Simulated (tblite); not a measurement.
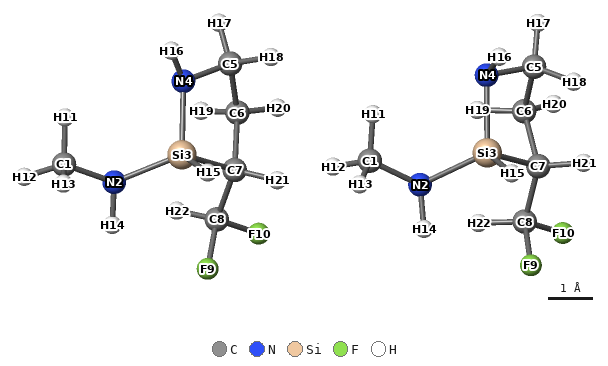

Two geometries of C₅H₁₂F₂N₂Si, drawn at one scale. One is the start of a relaxation, the other its converged end. The picture is a ball-and-stick view, seen at a tilt.

The calculation used tblite, GFN2-xTB geometry optimisation, gas phase. 

Q: Which one is relaxed?

A: The left one is the relaxed one. The largest moves after the best rigid fit, 0.74 Å, are those of H19 and H20. By element the largest moves are H 0.74 Å, F 0.57 Å, C 0.40 Å, N 0.17 Å, Si 0.06 Å. Among the contacts that change: Si3–N4 1.796 → 1.717 Å, N4–H16 1.069 → 1.006 Å, N2–Si3 1.779 → 1.718 Å, C8–F9 1.392 → 1.364 Å. Among the angles between lasting bonds that change: Si3–N4–H16 107.7° → 125.0°, Si3–N4–C5 101.1° → 113.1°, C5–C6–C7 98.5° → 107.7°. Groups turn about C5–C6 by about 30°. After 109 geometry steps the energy has fallen by 1.041 eV.

Time and hardware: the GFN2-xTB geometry optimisation behind this (22 atoms in its input) took 0.85 s of wall time on one thread of Arm Neoverse V2, with a peak memory of 0.18 GiB. The host was shared with other jobs, which can slow a run.
